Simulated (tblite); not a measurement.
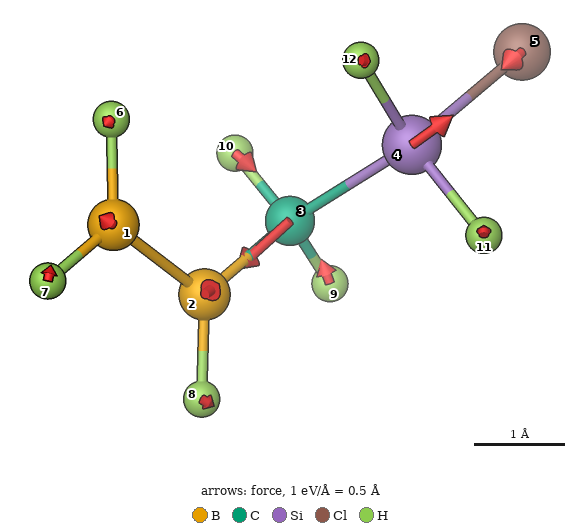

Starting geometry of CH$_{7}$B$_{2}$ClSi with the computed forces as red arrows. A ball-and-stick model, seen from a free direction.

Theory: GFN2-xTB geometry optimisation, gas phase in tblite. 

> What follows when this structure is relaxed?

It isn't relaxed: the largest force vector, on C3, is 1.76 eV/Å. The final displacements have little in common with the starting forces (cosine between the two patterns 0.13). The atom that moves furthest after the best rigid fit is H7 (1.26 Å). Largest moves by element: H 1.26 Å, Cl 0.22 Å, B 0.19 Å, Si 0.09 Å, C 0.08 Å. Near-neighbour distances that change, for instance: Si4–Cl5 2.086 → 2.025 Å, C3–Si4 1.854 → 1.905 Å, B1–B2 1.656 → 1.624 Å, B2–C3 1.598 → 1.570 Å. Bond angles that change, for instance: B2–C3–H10 108.6° → 113.7°, H6–B1–H7 119.2° → 114.4°, C3–B2–H8 119.5° → 114.8°. Among other motions, groups turn about B1–B2 by about 85°, B2–C3 by about 25°. The energy falls by 12.4 kcal/mol in 66 geometry steps. The run took 0.59 s on 1 thread of Arm Neoverse N1 (shared host).
